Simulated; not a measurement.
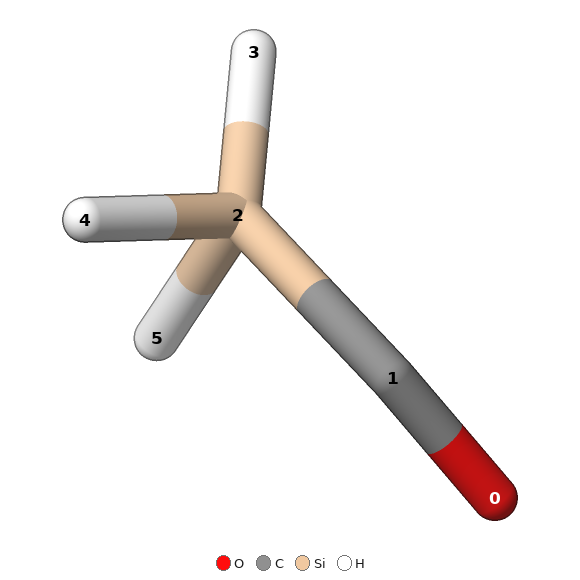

The structure as it stands in the input. Atoms are numbered from 0, in the order of the input.

Input file:

```yaml
crystal:
  periodic: [false, false, false]
  atoms:
    - {symbol: O, position_ang: [-0.419330, -1.630916, 0.908528]}
    - {symbol: C, position_ang: [-0.320339, -0.810982, 0.001818]}
    - {symbol: Si, position_ang: [-0.256244, 1.087909, 0.025728]}
    - {symbol: H, position_ang: [-1.157194, 2.175756, 0.171599]}
    - {symbol: H, position_ang: [0.764081, 1.218878, -1.103763]}
    - {symbol: H, position_ang: [0.651960, 1.350450, 1.222271]}
basis:
  gaussian: {orbitals: def2-SVPD}
total_charge: -1
hamiltonian: {xc: pbe, dispersion: d4}
relax: {f_tol: 0.03, max_steps: 250}
```

Command:

```sh
dft run in.yaml --threads 2 --pin off --events-out ev --progress --plain --max-ram 4352MiB
```

Output (its end):

```
774 factors; their error is unknown
mean field -10997.27852269 eV, -404.1425314858 hartree, gradient 1.1e-5 eV, S^2 0.000000; 1 other end points of the search recorded, 0 dependent functions left out
the calculation of the forces begins
reference -10997.27856515 eV, -404.1425330462 hartree; 16, 16 occupied and 75, 75 virtual orbitals, 774 factors
Total energy: -10997.39890649 eV, -404.1469555089 hartree
Atom 0 at    -0.678041    -2.046052     0.588022 Å, force     0.016916     0.015807    -0.005698 eV/Å
Atom 1 at     0.103469    -1.184677     0.381840 Å, force    -0.016671    -0.008698     0.007185 eV/Å
Atom 2 at    -0.372840     1.192548     0.160708 Å, force    -0.002354     0.008124    -0.025500 eV/Å
Atom 3 at    -1.010450     2.636338     0.068353 Å, force     0.011266    -0.015853     0.001297 eV/Å
Atom 4 at     0.468700     1.260207    -1.133381 Å, force    -0.013144     0.000911     0.022552 eV/Å
Atom 5 at     0.752097     1.532730     1.160641 Å, force     0.003987    -0.000290     0.000164 eV/Å
Dipole moment:    -0.131282    -0.569800     0.085665 e Å
```

The run behind this (6 atoms in its input) needed 12 s of wall time on 2 threads of Arm Neoverse V2. The host was shared with other jobs. The program was a development build.
